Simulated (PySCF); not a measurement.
NMR shielding calculation of C$_{2}$H$_{8}$BFSi

The run: NMR shielding calculation of C$_{2}$H$_{8}$BFSi. Method and program: GIAO PBE0/def2-SVP NMR shielding, non-relativistic, gas phase (PySCF 2.14.0).

The geometry comes from this level: PBE0-D3(BJ)/def2-SVP. Figures and captions count atoms from 1; the log counts them from 0 in places.

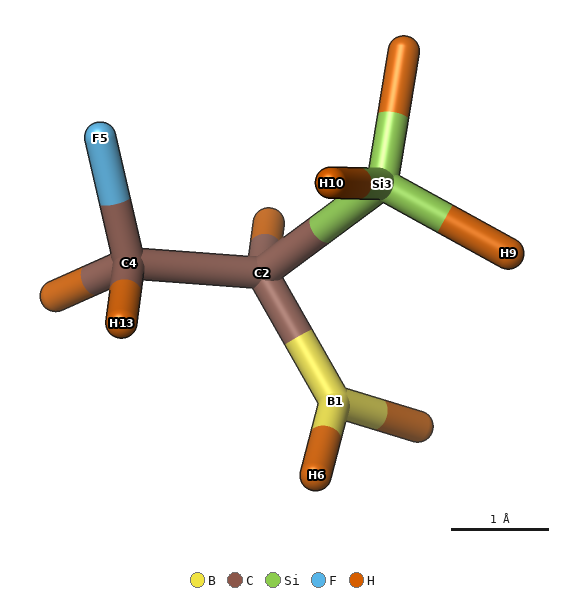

Fig. 1: The structure as given in the input (stick view, seen at a tilt; atoms are numbered from 1 in the order of the input). Bond lengths as drawn: B–C 1.54 Å, B–H 1.21 Å, C–C 1.51 Å, C–F 1.38 Å, C–H 1.10 Å, C–Si 1.94 Å and H–Si 1.49 to 1.50 Å.

Input
```
{"job": {"kind": "nmr", "xc": "PBE0", "basis": "def2-SVP", "pop": true}, "charge": 0, "multiplicity": 1}
B      0.012216     1.588824     0.033161
C     -0.422603     0.168772     0.424414
Si     1.356738    -0.574978     0.252626
C     -1.359440    -0.599389    -0.475176
F     -1.224851    -1.961680    -0.287185
H      0.083218     1.901893    -1.136763
H      0.367373     2.380276     0.873845
H     -0.681210     0.049933     1.488795
H      2.375566     0.519250     0.346449
H      1.493562    -1.218630    -1.082341
H      1.601265    -1.543914     1.356035
H     -2.409588    -0.338584    -0.260099
H     -1.157470    -0.376094    -1.536461
```

The first line tells a small driver script what to run in PySCF; the rest is the geometry in Å.

Launched with:
```bash
OMP_NUM_THREADS=1 python <driver script> task.json out
```

Output
```
coarse grid: 10928 points
cycle   1  E = -494.4654571891  dE =  1.529e-01  |g| = 4.847e-01  |ddm| = 3.319e+00
cycle   2  E = -494.4456750070  dE =  1.978e-02  |g| = 6.145e-01  |ddm| = 9.887e-01
cycle   3  E = -494.5110813911  dE = -6.541e-02  |g| = 4.974e-02  |ddm| = 5.579e-01
cycle   4  E = -494.5114561491  dE = -3.748e-04  |g| = 2.455e-02  |ddm| = 6.522e-02
cycle   5  E = -494.5116108780  dE = -1.547e-04  |g| = 4.896e-03  |ddm| = 2.887e-02
cycle   6  E = -494.5116166423  dE = -5.764e-06  |g| = 1.502e-03  |ddm| = 6.436e-03
final grid: 100136 points
cycle   7  E = -494.5773374122  dE = -1.879e-05  |g| = 7.339e-03  |ddm| = 2.173e-02
cycle   8  E = -494.5773261290  dE =  1.128e-05  |g| = 1.034e-02  |ddm| = 1.578e-02
cycle   9  E = -494.5773504244  dE = -2.430e-05  |g| = 5.896e-04  |ddm| = 8.982e-03
cycle  10  E = -494.5773504928  dE = -6.836e-08  |g| = 1.692e-04  |ddm| = 7.832e-04
cycle  11  E = -494.5773504980  dE = -5.261e-09  |g| = 4.259e-05  |ddm| = 1.835e-04
cycle  12  E = -494.5773504985  dE = -4.543e-10  |g| = 1.207e-05  |ddm| = 5.851e-05
```

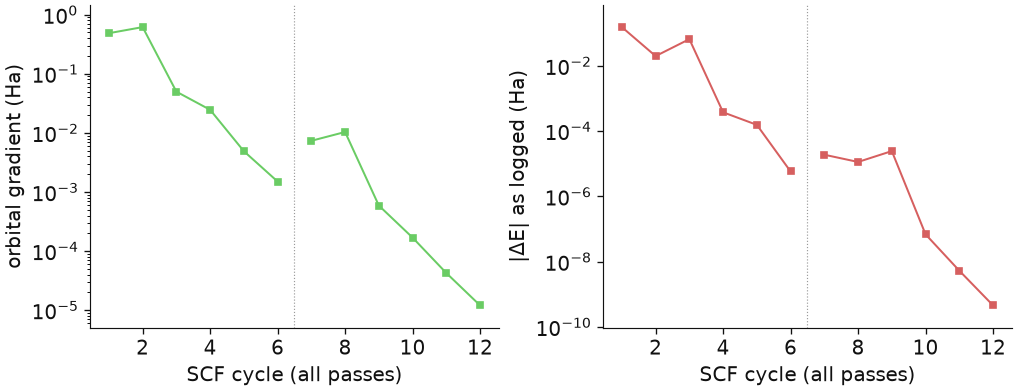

Fig. 2: Convergence of the self-consistent field: orbital gradient and size of the energy change against the SCF cycle. The dotted line marks the change from a coarse to the final integration grid. The first 6 cycles use a coarse grid, the final grid takes over at cycle 7, and the field converges after 12 cycles in all.

```
converged SCF energy = -494.5773504985

GIAO shielding tensors (ppm)
atom      isotropic    diamagn.    paramagn.     s11        s22        s33       span
  0 B       50.120     198.009    -147.889    -11.664     21.332    140.692    152.356
  1 C      154.259     250.090     -95.831    113.353    166.303    183.121     69.767
  2 Si     507.457     880.777    -373.320    453.155    509.486    559.730    106.576
  3 C      112.717     241.935    -129.218     76.561    100.040    161.550     84.989
  4 F      406.176     472.475     -66.299    361.428    387.982    469.118    107.690
  5 H       24.927      30.836      -5.909     19.335     26.696     28.751      9.416
  6 H       24.783      30.304      -5.520     20.003     26.102     28.244      8.241
  7 H       28.146      31.272      -3.126     24.999     27.179     32.259      7.260
  8 H       27.984      29.263      -1.279     24.785     26.391     32.777      7.992
  9 H       27.814      29.924      -2.110     24.249     26.124     33.068      8.820
 10 H       27.563      29.141      -1.578     24.232     25.376     33.080      8.849
 11 H       26.605      28.041      -1.436     22.340     26.715     30.759      8.419
 12 H       26.806      30.252      -3.446     22.992     26.348     31.078      8.086
```

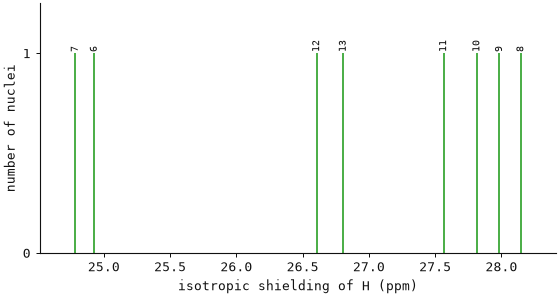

Fig. 3: Isotropic shieldings of the hydrogen nuclei in this fixed geometry, labelled by atom number; shielding grows to the right, so chemical shift grows to the left. The least shielded is H7 (24.8 ppm), the most shielded H8 (28.1 ppm).

Summary

| quantity | value |
| --- | --- |
| outcome | converged |
| total energy | −494.577350 hartree |
| HOMO | −8.77 eV |
| LUMO | −1.29 eV |
| dipole moment | 0.68 D |
| isotropic shielding, B | 50.1 ppm |
| isotropic shielding, C | 112.7 to 154.3 ppm |
| isotropic shielding, Si | 507.5 ppm |
| isotropic shielding, F | 406.2 ppm |
| isotropic shielding, H | 24.8 to 28.1 ppm |
| hardware | 1 CPU thread, shared host |
| wall time | 9 s |
| peak memory | 0.62 GiB |

Hardware: one thread of Arm Neoverse V1. The machine was shared with other jobs.
